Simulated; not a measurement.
# From PBEsol to G0W0: Ge7H2 (hydrogen-terminated (110) film, 7 layers), part 2 of 2

Wanted: the fundamental gap of Ge7H2 (hydrogen-terminated (110) film, 7 layers) with a many-body correction, and what it costs.

PBEsol, then G0W0 on it, plane waves, PAW. Known limits of the many-body steps: not at the basis limit; coarse mesh for a sheet; no spin-orbit coupling.

So far. Step 2 (Bands along the symmetry lines): The gap is indirect, with the least direct gap 0.38 eV higher.

**3. One-shot GW**

G0W0 replaces the xc potential by the self-energy, built once from these orbitals. Only a window of levels is corrected, while the sums run over the empty bands that the input names. This step takes PAW set soft_1 files.

This step: G0W0 on PBEsol, plane waves, PAW; PAW set soft_1.

File input.yaml:

```yaml
crystal:
  lattice:
    - [4.000810168, 0.0, 0.0]
    - [0.0, 5.658, 0.0]
    - [0.0, 0.0, 52.2]
  atoms:
    - { symbol: Ge, position: [0.0, 0.002935227, 0.3854004687] }
    - { symbol: Ge, position: [0.0, 0.7500073154, 0.423252716] }
    - { symbol: Ge, position: [0.5, 0.4999926846, 0.423252716] }
    - { symbol: Ge, position: [0.5, 0.247064773, 0.3854004687] }
    - { symbol: Ge, position: [0.0, -0.0002189843, 0.4615857768] }
    - { symbol: Ge, position: [0.0, 0.7502259622, 0.5] }
    - { symbol: Ge, position: [0.5, 0.4997740378, 0.5] }
    - { symbol: Ge, position: [0.5, 0.2502189843, 0.4615857768] }
    - { symbol: Ge, position: [0.0, -0.0002189843, 0.5384142232] }
    - { symbol: Ge, position: [0.0, 0.7500073154, 0.576747284] }
    - { symbol: Ge, position: [0.5, 0.4999926846, 0.576747284] }
    - { symbol: Ge, position: [0.5, 0.2502189843, 0.5384142232] }
    - { symbol: Ge, position: [0.0, 0.002935227, 0.6145995313] }
    - { symbol: Ge, position: [0.5, 0.247064773, 0.6145995313] }
    - { symbol: H, position: [0.0, 0.8436491525, 0.3611881682] }
    - { symbol: H, position: [0.5, 0.4063508475, 0.3611881682] }
    - { symbol: H, position: [0.0, 0.8436491525, 0.6388118318] }
    - { symbol: H, position: [0.5, 0.4063508475, 0.6388118318] }
  periodic: [true, true, false]
kpoints:
  mp_grid: { grid: [4, 4, 1] }
hamiltonian:
  xc: pbesol
  pseudopotentials: { kind: paw, paw: { folder: soft_1 }, xc_functional: pbe }
scf:
  occupations: { method: fixed }
  convergence: { dr2_threshold: 1.0e-10 }
gw:
  n_empty_bands: 1742
  ecut_chi: 75.0
  qp_bands: [v4, c4]
  qp_kpoints: band_edges
  screening: { model: contour_deformation }
```

Command:

```bash
dft run input.yaml --threads 3 --pin off --max-ram 92160MiB --backend cuda --events-out ev --progress --plain --runs-dir out --devices 1 --max-vram 13GiB
```

Numbers of over 12 decimals in the logs are rounded to 6 here.

Log:

```text
GPUs: using 1 of 1 available (devices: 1).
[...]
GPU FFT provider: cuFFT
GPU libraries: cuBLAS 13.8.2, cuFFT 12.4.0, cuSOLVER 12.3.4
Crystal: 18 atoms, lattice volume = 1181.630 Å³
Basis set: ecut = 420 eV, 23197 PW (Γ)
Bands: 120, of which v1, the nominal top of the filled ones, is band 100 counted from 1 (99 counted from 0)
Symmetry: 8 space group operations
[...]
k-points: 9 of 16
[...]
GPU buffer pool allocated for 388800 grid points (all kernels)
[...]
SCF iter  13: F=-59610.196381 eV  HF=-59610.196381 eV  |F-HF|=1.51e-9  |Δ(HF+E_count)|=   1.16e-9  Δρ=3.21e-8  dr2=5.20e-11  ethr=1.00e-12  ⟨swp⟩=17.8  Hψ=5663  notcnv=0
SCF 1 converged in 13 iterations: F = -59610.196381 eV  dr2 = 5.20e-11
[...]
NSCF: frozen V_eff on 9 k-points
the band table was solved once the SCF had ended and its energy, with any forces and stress, was formed, with the checks that follow a solve (4767 applications of the Hamiltonian). They found nothing against the state; the energy, forces and stress were not computed again (output.eigenvalues in the input reference)
WARN: Davidson subspace factor capped 4 → 2 for the GPU's memory: at factor 4, with no wavefunction block in host memory, the run is sure to hold 13.29 GiB on a GPU, at whatever concurrent solve slot count, and, with a margin of one panel a slot, 15.84 GiB, which is more than the 13.00 GiB that it may hold on any of its GPUs (the usable memory of the largest, or a typed --max-vram where that is less), so that it would at best start without that margin; at factor 2, at a slot count that it can fall to, it is reckoned to need 11.75 GiB there, which leaves a margin of the GPU budget of 13.00 GiB. A shallower subspace restarts more often: [rest of the remark cut]
[...]
G₀W₀ screening: q 1/9
[... further progress lines ...]
SCF converged after 13 iterations
Free energy (F): -59610.196381 eV
[...]
Internal energy: -59610.196381 eV  (E = F + TS)
E sigma→0 (E₀):  -59610.196381 eV
Fermi energy:    -4.177675 eV
[...]
--- Band table (eV; the first three rows and the last of 9) ---
  k-point 0: bands = [... 96 lower, -4.9890, -4.6238, -4.4810, -4.1777, -3.3259, -3.3187, -3.0238, -2.7996, ... 16 higher]
  k-point 1: bands = [... 96 lower, -5.1768, -4.9858, -4.9840, -4.9539, -3.3029, -3.2688, -3.1810, -2.8160, ... 16 higher]
  k-point 2: bands = [... 96 lower, -5.6651, -5.6017, -5.5988, -5.5221, -3.7029, -3.5192, -3.0272, -2.7820, ... 16 higher]
  k-point 8: bands = [... 96 lower, -6.1072, -6.1072, -5.7455, -5.7455, -3.2759, -3.2759, -1.9930, -1.9930, ... 16 higher]
  ° read free of the cell's end (the report's vacuum.weakly_bound_levels)
--- G₀W₀: contour deformation, 7 samples at zero and on the imaginary axis and 1 off it, 16 q-points, 1742 empty bands' worth ---
  eigenvalues of the whole cell's RPA ε∞ on this k-mesh (on a slab, of 1 + 4πα/V) = 1.2668, 5.1100, 12.0513; static W/v taken at q = 0 is 0.282624
  gw.qp_kpoints: band_edges: 5 of 9 stored k-points solved, in 1 pass; an edge of the gap read off the rows below is read off those points alone
    valence top: of the k-points left out ik 3 came nearest to being solved in a further pass, in band 100 (counted from 1, as in the quasiparticle table): it holds the edge there only if its correction is more favourable than any solved in that band by at least 0.945 eV; those differ by 0.072 eV
    conduction bottom: of the k-points left out ik 3 came nearest to being solved in a further pass, in band 101 (counted from 1, as in the quasiparticle table): it holds the edge there only if its correction is more favourable than any solved in that band by at least 0.560 eV; those differ by 0.286 eV
    ik  band        ε_KS         Σx   Σc(E_QP)       V_xc       Z   E_QP_lin       E_QP  E_QP is
     0    97     -4.9890   -15.4538     1.1658   -13.9590  0.7255    -5.3235    -5.3181  root
     0    98     -4.6238   -14.6057     0.5940   -13.7958  0.7370    -4.8418    -4.8397  root
     0    99     -4.4810   -15.5479     0.9660   -14.2850  0.7311    -4.7824    -4.7777  root
     0   100     -4.1777   -15.5760     0.8494   -14.4545  0.7368    -4.4536    -4.4498  root
     0   101     -3.3259   -11.3868    -3.3743   -15.2175  0.7380    -2.8535    -2.8696  root
     0   102     -3.3187    -8.2245    -3.6482   -12.1278  0.7415    -3.0604    -3.0636  root
     0   103     -3.0238    -7.4624    -3.7744   -11.4765  0.7369    -2.7810    -2.7841  root
     0   104     -2.7996    -6.9812    -3.5947   -10.7237  0.7464    -2.6506    -2.6517  root
     1    97     -5.1768   -15.4295     1.2361   -13.8589  0.7244    -5.5177    -5.5113  root
     1    98     -4.9858   -15.3130     1.1169   -13.8835  0.7269    -5.3037    -5.2984  root
     1    99     -4.9840   -14.7437     0.7872   -13.7347  0.7337    -5.2079    -5.2057  root
     1   100     -4.9539   -15.1319     1.0559   -13.7804  0.7303    -5.2544    -5.2495  root
     1   101     -3.3029    -9.9907    -3.4707   -13.8583  0.7400    -2.8962    -2.9060  root
     1   102     -3.2688    -7.8402    -3.5862   -11.6400  0.7421    -3.0529    -3.0552  root
     1   103     -3.1810    -9.7098    -3.5061   -13.5775  0.7392    -2.8116    -2.8195  root
     1   104     -2.8160    -7.7336    -3.7685   -11.7733  0.7330    -2.5408    -2.5447  root
     2    97     -5.6651   -15.3785     1.4331   -13.5605  0.7159    -6.0597    -6.0500  root
     2    98     -5.6017   -14.9607     1.1242   -13.5496  0.7265    -5.8929    -5.8886  root
     2    99     -5.5988   -15.3087     1.3982   -13.5906  0.7227    -5.9242    -5.9187  root
     2   100     -5.5221   -15.4155     1.3855   -13.6854  0.7224    -5.8738    -5.8667  root
     2   101     -3.7029    -9.9405    -3.3664   -13.6820  0.7425    -3.3193    -3.3278  root
     2   102     -3.5192   -10.1829    -3.2930   -13.8026  0.7401    -3.1868    -3.1924  root
     2   103     -3.0272    -9.1448    -3.5189   -13.0606  0.7328    -2.6212    -2.6303  root
     2   104     -2.7820    -7.9547    -3.6418   -11.8053  0.7391    -2.5713    -2.5732  root
     6    97     -6.8322   -14.7732     1.7240   -12.6670  0.7066    -7.2237    -7.2145  root
     6    98     -6.8322   -14.7732     1.7240   -12.6670  0.7066    -7.2237    -7.2145  root
     6    99     -6.0557   -14.8526     1.3684   -13.1703  0.7212    -6.3751    -6.3697  root
     6   100     -6.0557   -14.8526     1.3684   -13.1703  0.7212    -6.3751    -6.3697  root
     6   101     -3.1692    -7.3777    -3.5667   -11.1147  0.7466    -2.9974    -2.9989  root
     6   102     -3.1692    -7.3777    -3.5667   -11.1147  0.7466    -2.9974    -2.9989  root
     6   103     -3.0736    -7.6046    -3.5726   -11.3449  0.7453    -2.9046    -2.9059  root
     6   104     -3.0736    -7.6046    -3.5726   -11.3449  0.7453    -2.9046    -2.9059  root
     8    97     -6.1072   -14.9108     1.3894   -13.2175  0.7206    -6.4162    -6.4111  root
     8    98     -6.1072   -14.9108     1.3894   -13.2175  0.7206    -6.4162    -6.4111  root
     8    99     -5.7455   -14.9594     1.2085   -13.4469  0.7263    -6.0546    -6.0495  root
     8   100     -5.7455   -14.9594     1.2085   -13.4469  0.7263    -6.0546    -6.0495  root
     8   101     -3.2759   -10.0173    -3.3553   -13.7085  0.7411    -2.9341    -2.9400  root
     8   102     -3.2759   -10.0173    -3.3553   -13.7085  0.7411    -2.9341    -2.9400  root
     8   103     -1.9930    -9.2065    -3.8788   -13.5000  0.7372    -1.5651    -1.5782  root
     8   104     -1.9930    -9.2065    -3.8788   -13.5000  0.7372    -1.5651    -1.5782  root
```

Wall time 4 min (1 × NVIDIA H100 80GB HBM3 (shared by 6 runs) with 3 threads of AMD EPYC 7R13 (Zen 3), shared host); peak memory 12 GiB.

This step gave:

```
bands summed                                 : 1842
plane waves in the screening matrix          : 1695
q-points in the mesh                         : 16
G0W0 gap on the mesh                         : 1.122 eV
k of the valence top                         : 0, 0, 0
k of the conduction bottom                   : 0, -0.5, 0
starting gap on the mesh                     : 0.4747 eV
Z at the valence top                         : 0.7368
Z at the conduction bottom                   : 0.7425
least direct G0W0 gap on the computed points : 1.386 eV
```

The gap on the mesh goes from 0.47 eV to 1.12 eV, a correction of +0.65 eV. Between the two edge states, bare exchange in place of the xc potential would open the gap by 4.86 eV, and correlation takes back 4.22 eV.

Limits: finite bands, cutoff and mesh; coarse mesh for a sheet; no spin-orbit coupling. v1 is the top filled band, c1 the lowest empty one. The levels before and after the correction (eV, zero at the valence-band top of each column):

|  | conduction bottom | valence top |
| --- | --- | --- |
| Kohn-Sham | 0.47 | 0.00 |
| G0W0 | 1.12 | 0.00 |

|  | level | occupation | energy (eV) |
| --- | --- | --- | --- |
| Kohn-Sham | Γ v3 | 2 | -0.446 |
| Kohn-Sham | Γ v2 | 2 | -0.303 |
| Kohn-Sham | Γ v1 | 2 | 0.000 |
| Kohn-Sham | Γ c1 | 0 | 0.852 |
| Kohn-Sham | Γ c2 | 0 | 0.859 |
| Kohn-Sham | Γ c3 | 0 | 1.154 |
| Kohn-Sham | (0 -0.5 0) v3 | 2 | -1.424 |
| Kohn-Sham | (0 -0.5 0) v2 | 2 | -1.421 |
| Kohn-Sham | (0 -0.5 0) v1 | 2 | -1.344 |
| Kohn-Sham | (0 -0.5 0) c1 | 0 | 0.475 |
| Kohn-Sham | (0 -0.5 0) c2 | 0 | 0.658 |
| Kohn-Sham | (0 -0.5 0) c3 | 0 | 1.150 |
| G0W0 | Γ v3 | 2 | -0.390 |
| G0W0 | Γ v2 | 2 | -0.328 |
| G0W0 | Γ v1 | 2 | 0.000 |
| G0W0 | Γ c1 | 0 | 1.580 |
| G0W0 | Γ c2 | 0 | 1.386 |
| G0W0 | Γ c3 | 0 | 1.666 |
| G0W0 | (0 -0.5 0) v3 | 2 | -1.439 |
| G0W0 | (0 -0.5 0) v2 | 2 | -1.469 |
| G0W0 | (0 -0.5 0) v1 | 2 | -1.417 |
| G0W0 | (0 -0.5 0) c1 | 0 | 1.122 |
| G0W0 | (0 -0.5 0) c2 | 0 | 1.257 |
| G0W0 | (0 -0.5 0) c3 | 0 | 1.820 |

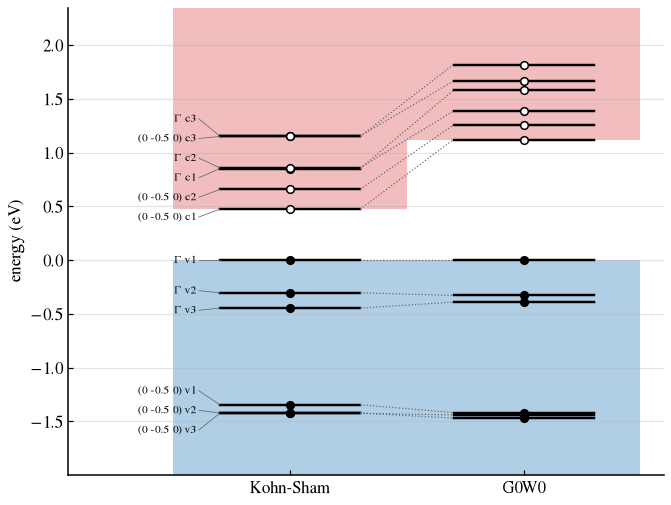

Levels before and after the correction. Shaded: valence and conduction bands. Filled marks are occupied levels, open marks empty ones.

How the two edges are built up, in eV (the quasiparticle level is the starting level plus Σx plus Σc less Vxc):

| run | edge | start | Σx | Σc | Vxc | Z | QP |
| --- | --- | --- | --- | --- | --- | --- | --- |
| G0W0 | valence top | -4.18 | -15.58 | 0.85 | -14.45 | 0.74 | -4.45 |
| G0W0 | conduction bottom | -3.70 | -9.94 | -3.37 | -13.68 | 0.74 | -3.33 |

**4. Spin-orbit coupling**

The many-body steps leave out spin-orbit coupling, so its effect is taken from a two-component run, with twice the bands.

This step: DFT, PBEsol with spin-orbit coupling, plane waves, PAW; PAW set soft_1.

Changes to input.yaml since step 3:

```diff
@@ -26,14 +26,16 @@
 kpoints:
-  mp_grid: { grid: [4, 4, 1] }
+  mp_grid: { grid: [6, 4, 1] }
+  band_path:
+    path: [[0.0, 0.0, 0.0], [0.5, 0.0, 0.0], [0.5, 0.5, 0.0], [0.0, 0.5, 0.0]]
+    npoints: 1
 hamiltonian:
   xc: pbesol
-  pseudopotentials: { kind: paw, paw: { folder: soft_1 }, xc_functional: pbe }
+  pseudopotentials: { kind: paw_fr, paw: { folder: soft_1 }, xc_functional: pbe }
 scf:
-  occupations: { method: fixed }
-  convergence: { dr2_threshold: 1.0e-10 }
-gw:
-  n_empty_bands: 1742
-  ecut_chi: 75.0
-  qp_bands: [v4, c4]
-  qp_kpoints: band_edges
-  screening: { model: contour_deformation }
+  occupations: { method: fermi_dirac, width: 0.02 }
+  n_extra_bands: 20
+magnetization:
+  noncollinear: true
+  spin_orbit: true
+output:
+  eigenvalues: true
```

Log:

```text
[...]
GPUs: using 1 of 1 available (devices: 1).
[...]
non-collinear run that drives no moment, with spin-orbit: no starting moment large enough to seed its density (crystal.atoms[].spin), no starting occupations that ask for one, no magnetisation constraint and no magnetic field, so the semilocal B_xc is pinned to zero
GPU FFT provider: cuFFT
GPU libraries: cuBLAS 13.8.2, cuFFT 12.4.0, cuSOLVER 12.3.4
Crystal: 18 atoms, lattice volume = 1181.630 Å³
Basis set: ecut = 420 eV, 23197 PW (Γ)
Bands: 220, of which v1, the nominal top of the filled ones, is band 200 counted from 1 (199 counted from 0)
Symmetry: 8 space group operations + 8 with time reversal
[...]
k-points: 12 of 24
Projection manifold: j_resolved (fully-relativistic pseudo-atomic orbitals)
[...]
GPU buffer pool allocated for 388800 grid points (all kernels)
[...]
SCF iter   1: F=—  HF=-59613.104503 eV  |F-HF|=—  |Δ(HF+E_count)|=         —  Δρ=2.39e-2  dr2=5.57e0  dr2_m=0.00e0 (ungated)  ethr=2.82e-3  |M|=0.00e0 ∫|m|=0.00e0 μB  |m|>n=0.0e0 m-floor=0.0e0 τ_xc=0.0e0  β_m=0.30  ⟨swp⟩=1.2  Hψ=8647  notcnv=0
[...]
spin=Noncollinear: Resta preconditioning applied to the charge; magnetization (m_x, m_y, m_z) channels mix plain (no charge-response kernel on spin).
SCF iter   2: F=—  HF=-59612.353897 eV  |F-HF|=—  |Δ(HF+E_count)|=   7.51e-1  Δρ=1.63e-2  dr2=2.58e0  dr2_m=0.00e0 (ungated)  ethr=2.79e-3  |M|=0.00e0 ∫|m|=0.00e0 μB  |m|>n=0.0e0 m-floor=0.0e0 τ_xc=0.0e0  β_m=0.61  ⟨swp⟩=2.0  Hψ=1628  notcnv=0
[...]
SCF converged after 10 iterations
Magnetization: |M| = 0.0000 μB,  M = (+0.0000, +0.0000, +0.0000) μB
Absolute magnetization: 0.0000 μB (∫|m|)
  site 0: m = (+0.0000, +0.0000, +0.0000) μB, |m| = 0.0000 μB  (R = 0.64 Å)
  site 1: m = (+0.0000, +0.0000, +0.0000) μB, |m| = 0.0000 μB  (R = 1.01 Å)
  site 2: m = (+0.0000, +0.0000, +0.0000) μB, |m| = 0.0000 μB  (R = 1.01 Å)
  site 3: m = (+0.0000, +0.0000, +0.0000) μB, |m| = 0.0000 μB  (R = 0.64 Å)
  site 4: m = (+0.0000, +0.0000, +0.0000) μB, |m| = 0.0000 μB  (R = 1.01 Å)
  site 5: m = (+0.0000, +0.0000, +0.0000) μB, |m| = 0.0000 μB  (R = 1.01 Å)
  site 6: m = (+0.0000, +0.0000, +0.0000) μB, |m| = 0.0000 μB  (R = 1.01 Å)
  site 7: m = (+0.0000, +0.0000, +0.0000) μB, |m| = 0.0000 μB  (R = 1.01 Å)
[...]
site 14: m = (+0.0000, +0.0000, +0.0000) μB, |m| = 0.0000 μB  (R = 0.64 Å)
  site 15: m = (+0.0000, +0.0000, +0.0000) μB, |m| = 0.0000 μB  (R = 0.64 Å)
  site 16: m = (+0.0000, +0.0000, +0.0000) μB, |m| = 0.0000 μB  (R = 0.64 Å)
  site 17: m = (+0.0000, +0.0000, +0.0000) μB, |m| = 0.0000 μB  (R = 0.64 Å)
Free energy (F): -59611.768209 eV
[...]
Internal energy: -59611.768208 eV  (E = F + TS)
E sigma→0 (E₀):  -59611.768208 eV
Entropy (-TS):   -0.000000 eV (-0.000 meV/atom)
Fermi energy:    -3.946635 eV
[...]
--- Band table (eV; the first three rows and the last of 12) ---
  k-point 0: bands = [... 196 lower, -4.4978, -4.4978, -4.1784, -4.1784, -3.3383, -3.3383, -3.3317, -3.3317, ... 16 higher]
  k-point 1: bands = [... 196 lower, -4.9729, -4.9729, -4.9165, -4.9165, -3.3159, -3.3159, -3.2816, -3.2816, ... 16 higher]
  k-point 2: bands = [... 196 lower, -5.5775, -5.5775, -5.4908, -5.4908, -3.7149, -3.7149, -3.5319, -3.5319, ... 16 higher]
  k-point 11: bands = [... 196 lower, -5.7480, -5.7480, -5.7480, -5.7480, -3.2926, -3.2926, -3.2926, -3.2926, ... 16 higher]
```

Run time: 22 s. Hardware: 1 × NVIDIA H100 80GB HBM3 (shared by 6 runs) with 3 threads; peak memory 1.8 GiB; 32 s of CPU time.

Numbers from this step:

```yaml
gap: 0.4635 eV
valence_top_at: Γ
conduction_bottom_at: Y
least_direct_gap: 0.8401 eV
cell_height: 52.2 Å
thickness_between_outer_atoms: 14.49 Å
ionisation_potential_top_face: 4.178 eV
electron_affinity_top_face: 3.715 eV
```

The gap stands −0.02 eV against PBEsol.

With spin-orbit coupling the PBEsol gap goes from 0.483 eV to 0.464 eV, a change of −0.019 eV, read at the same corners and edge points and on the mesh. Added to the G0W0 gap, 1.122 eV, it gives 1.103 eV.

**5. Results**

```yaml
pbesol_gap: 0.48 eV, indirect
g0w0_gap_on_the_mesh: 1.12 eV, from k = Γ to k = (0.000, -0.500, 0.000)
with_the_spin_orbit_change: 1.10 eV
gw_settings: 4×4×1 mesh, 1742 empty bands, screening to 75 eV, PAW set soft_1 files
known_limits: not at the basis limit; coarse mesh for a sheet
```

The correction moves the gap on the mesh from 0.47 eV to 1.12 eV (+0.65 eV): the valence edge shifts by −0.27 eV and the conduction edge by +0.38 eV on the run's own scale; in a sheet such absolute shifts are far from their band limit. Z is 0.74 and 0.74 at the edges, as usual for well-defined quasiparticles. The GW step took 4 min, about 16 times the 15 s of the PBEsol step. The run is at finite bands, cutoff and mesh; with a second rung (804 bands and 41 eV gave 1.02 eV, 1842 bands and 75 eV 1.12 eV), a line in one over the bands estimates the limit at 1.20 eV on this mesh. In a film the band edges may be surface states, so its gap need not approach the bulk's. At these cutoffs the gaps of films stand short of the band limit, often by tenths of an eV, while the trend with thickness is less touched. The mesh in the plane is coarse for a sheet; gap and any exciton binding can still move on denser ones.

[Paths, hosts, dates, memory and timing lines, banners, echoed tables and standing remarks are left out of the program output.]

[Logs are printed without paths, hosts, clocks, repeated set-up lines and the standing remarks that a program may print on its own settings, such as how far it seeks lower states.]

[Runs of the session that timed out or met a known fault of the program may be left out.]

[Cells called generated may have been cut or substituted from an entry of the Crystallography Open Database or the Materials Project.]

[Hosts, paths, dates, database ids (printed as entryN), source tags and the programs' standing remarks are cut or masked in the printed files.]
